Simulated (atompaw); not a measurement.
# Hydrogen: generating and testing a PAW (atompaw) potential

Aim: build the potential from the settings below, then test how well it stands in for the atom: scattering, ghost states and the plane-wave cutoff that it needs.

Program: atompaw 4.2.0.5. Reference atom: PBE, scalar-relativistic, spherical and spin-unpolarised. All values are calculated.

## 1. The design

The settings as typed:

* element: hydrogen (H, Z = 1)
* type: PAW
* frozen core: none
* valence charge: 1
* reference configuration: 1s1
* partial waves: 1s (bound); 1s channel at 0.25 Ry; 2p channel at 0.25 Ry; 2p channel at 3 Ry
* local potential: vpsmatchnc scheme with l = 2 at 0 Ry, radius 0.80 bohr
* core correction: not asked for
* augmentation charge: sinc compensation charge, radius 1.05 bohr; PAW radius 1.20 bohr; waves and projectors: bloechl

## 2. The generation run

H.input reads:

```
H 1
GGA-PBE scalarrelativistic loggrid 1500 logderivrange -2 5 176
1 0 0 0 0 0
1 0 1
0 0 0
v
1
1.20 1.05 0.80 1.15
y
0.25
n
y
0.25
y
3
n
bloechl sinc
2 0 vpsmatchnc
PWSCFOUT
UPFDX 0.0125d0 UPFXMIN -7.d0 UPFZMESH 1.d0
END
```

On the command line:

```sh
$ atompaw < H.input > H.log
```

The output, the file H (summary file):

```text
 Completed calculations for H (AE)

 Exchange-correlation type: GGA, Perdew-Burke-Ernzerhof

 Radial integration grid is logarithmic 
 r0 =   6.3033849E-03 h =   6.3033849E-03   n =      1500 rmax =   8.0000000E+01

 Scalar relativistic calculation

 AEatom converged in  19 iterations
   nz     =   1.00
   delta  =       3.489477970278E-18

 All Electron Orbital energies:         
  n  l      occupancy      energy
  1  0      1.0000000E+00 -4.7720390E-01

 Total energy
   Total                    :       -0.91786924245381

 ---
 Completed calculations for H (SC)

 Exchange-correlation type: GGA, Perdew-Burke-Ernzerhof

 Radial integration grid is logarithmic 
 r0 =   6.3033849E-03 h =   6.3033849E-03   n =      1500 rmax =   8.0000000E+01

 Scalar relativistic calculation

 SCatom converged in   1 iterations
   nz     =   1.00
   delta  =       3.609819067908E-20

 Valence Electron Orbital energies:         
  n  l      occupancy      energy
   1  0      1.0000000E+00 -4.7720390E-01

 Total energy
   Total                    :       -0.91786924245381
   Valence                  :       -0.91786924245381

 PAW parameters: 
       lmax =            1
         rc =    1.1957738572326919     
        irc =          834
   rc_shape =    1.0467353449525274     
    rc_vloc =   0.79672474328991139     
    rc_core =    1.1438869085454759     
   Vloc: VPS match (norm-conservation) with l= 2;e=   0.0000E+00
   Projector type: Bloechl + Gram-Schmidt ortho.
   Sinc^2 compensation charge shape zeroed at   1.0467E+00

 Number of basis functions     4
 No.   n  nodes  l      Energy         Cp coeff         Occ
  1    1    0    0   -0.4772039E+00  0.6603808E+00  0.1000000E+01
  2  999    1    0    0.2500000E+00  0.4618232E+02  0.0000000E+00
  3  999    0    1    0.2500000E+00  0.3098942E-01  0.0000000E+00
  4  999    1    1    0.3000000E+01  0.6715411E+02  0.0000000E+00

 Eigenvalues of overlap operator (in the basis of projectors):
    1        1.52759244E-02
    2        4.99155226E-02
    3        4.82970880E+00
    4        7.86650776E+00

 Orbital leakage outside PAW augmentation regions
   orb  is_core?  %out_of_sphere
   1 0    F          60.99

 Summary of PAW energies
   Total valence energy     :     -0.91787246508032
   Smooth energy            :      0.84180279475383
   One center               :     -1.75967525983415
   Smooth kinetic           :      0.84502286014108
   Vloc energy              :     -0.12026118802600
   Smooth exch-corr         :     -0.49251032550977
   One-center xc            :     -0.01021946349735
```

It took 0.5 s on 1 thread of Intel Xeon Platinum 8559C, shared host.

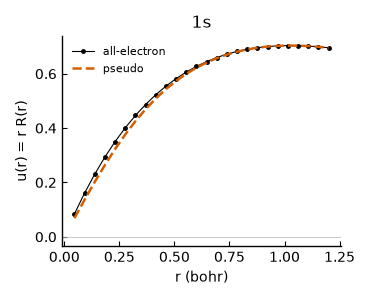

Bound waves of the atom and their pseudo partners (1s). The curves join 26 sampled radii.

## 3. Does it scatter like the atom?

Taken from the files of the generation run. The phase is arctan(r·u′/u) with u = r·R, unwrapped, with energies in Ry. A pole is an energy at which the radial function vanishes at the test radius. The pseudo phase is shifted by a multiple of π to meet the all-electron one at the reference energy. Levels narrower than the energy grid can be missing from the poles. The last column is the largest difference on the grid between −1 and +1 Ry.

| channel | radius (bohr) | reference (Ry) | poles AE | poles PS | window around the reference with phases within 0.05 rad (Ry) | largest difference near zero (rad) |
| --- | --- | --- | --- | --- | --- | --- |
| s | 1.20 | -0.48 | 3.11 | 2.96 | below 3.6 | 0.000 |
| p | 1.20 | 0.25 | none | none | the whole range | 0.000 |

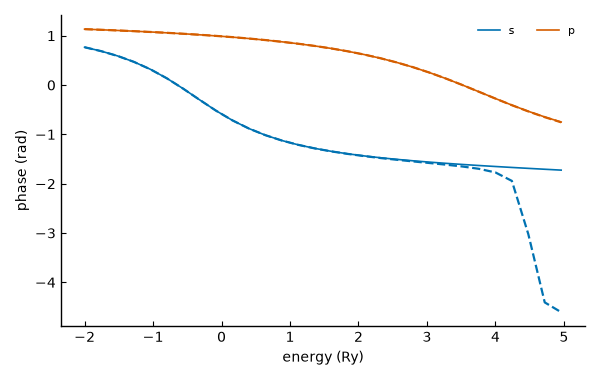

All-electron (solid) and pseudo (dashed) phases against energy.

## 4. Cutoff and ghost test in a Bessel basis

This step uses the generator's waves and projectors in a separate script. Basis: spherical Bessel functions vanishing at 20 bohr, q² up to the cutoff; potential fixed at the reference.

All-electron valence levels (Ry): 1s -0.4772. The lowest levels of each channel (Ry) by cutoff; the last column sums, over occupied levels, occupation times the distance from the level at 400 Ry. A positive value at high cutoff is not a bound level.

| cutoff (Ry) | s #1 | p #1 | d #1 | f #1 | Σ f·Δε (mRy) |
| --- | --- | --- | --- | --- | --- |
| 8 | -0.4535 | 0.0293 | 0.0770 | 0.1190 | 23.7 |
| 10 | -0.4626 | 0.0293 | 0.0770 | 0.1190 | 14.6 |
| 12 | -0.4684 | 0.0293 | 0.0770 | 0.1190 | 8.8 |
| 15 | -0.4720 | 0.0293 | 0.0770 | 0.1190 | 5.2 |
| 18 | -0.4749 | 0.0293 | 0.0770 | 0.1190 | 2.3 |
| 21 | -0.4759 | 0.0293 | 0.0770 | 0.1190 | 1.4 |
| 25 | -0.4764 | 0.0293 | 0.0770 | 0.1190 | 0.8 |
| 30 | -0.4769 | 0.0293 | 0.0770 | 0.1190 | 0.3 |
| 35 | -0.4771 | 0.0293 | 0.0770 | 0.1190 | 0.1 |
| 400 | -0.4772 | 0.0293 | 0.0770 | 0.1190 | 0.0 |

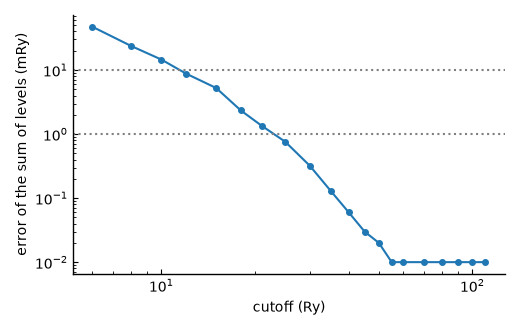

Occupation-weighted error of the valence levels against the cutoff; the dotted lines mark 10 and 1 mRy.

The sum stays within 10 mRy from 12 Ry and within 1 mRy from 25 Ry. The sum leaves out empty levels, which can need more. Ghost test: no level below the all-electron spectrum of its channel (s, p, d, f tested).

## 5. What came out

```
                                                quantity            value
               cutoffs for 10 and 1 mRy, occupied levels  12 Ry and 25 Ry
                                            bound ghosts       none found
largest phase difference near zero energy, channels read        0.000 rad
         lowest eigenvalue of the overlap (Bessel basis)        0.002 (s)
        share of valence orbitals outside the PAW sphere          1s 61 %
                                                UPF file          written
```

The overlap operator is nearly singular (0.002). The potential is soft on the atom at that tolerance: the looser tolerance needs 12 Ry. No bound ghost shows below the valence levels. Near zero energy the phases of the channels with partial waves agree within 0.001 rad.
